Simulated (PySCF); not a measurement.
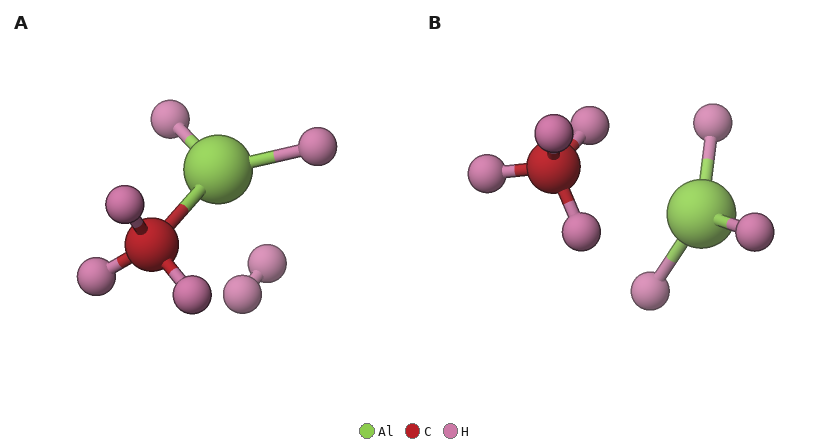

2 stationary structures of one formula. Geometries: PBE0-D4/def2-TZVP. Electronic energies: RHF-CCSD(T) (frozen core)/def2-TZVPP (PySCF 2.14.0), without zero-point energy. No frequency run is at hand to confirm each as a minimum. Each is one conformer, not always the lowest.

### Which is lowest in energy, and by how much?

B is lowest; A lies 0.290 eV above it.

Give E(B) − E(A) in eV at these levels too: PBE-D4/def2-SVP; CCSD(T)/CBS (MP2 limit from def2-TZVPP and def2-QZVPP plus CCSD(T) − MP2); RHF-MP2 (frozen core)/def2-QZVPP; PBE0-D4/def2-TZVPP; B3LYP-D4/def2-TZVPP; SPW92 (LDA)/def2-TZVPP; RHF/STO-3G; r2SCAN-D4/def2-TZVPP.

```tsv
level	E(B) − E(A) (eV)
PBE-D4/def2-SVP	−0.283
CCSD(T)/CBS (MP2 limit from def2-TZVPP and def2-QZVPP plus CCSD(T) − MP2)	−0.250
RHF-MP2 (frozen core)/def2-QZVPP	−0.215
PBE0-D4/def2-TZVPP	−0.276
B3LYP-D4/def2-TZVPP	−0.296
SPW92 (LDA)/def2-TZVPP	−0.242
RHF/STO-3G	−0.165
r2SCAN-D4/def2-TZVPP	−0.250
```

Run times: 16 of the runs behind this (PySCF; inputs of 9 atoms) needed 0.8 to 65 s of wall time each (median 4.2 s), on 4 threads of AMD EPYC 7B13. For example: MP2/def2-QZVPP (2 runs), 2.2 s each; CCSD(T)/def2-TZVPP (2 runs), 58 to 65 s each. Each time covers all that its run computed. The hosts were shared with other jobs.
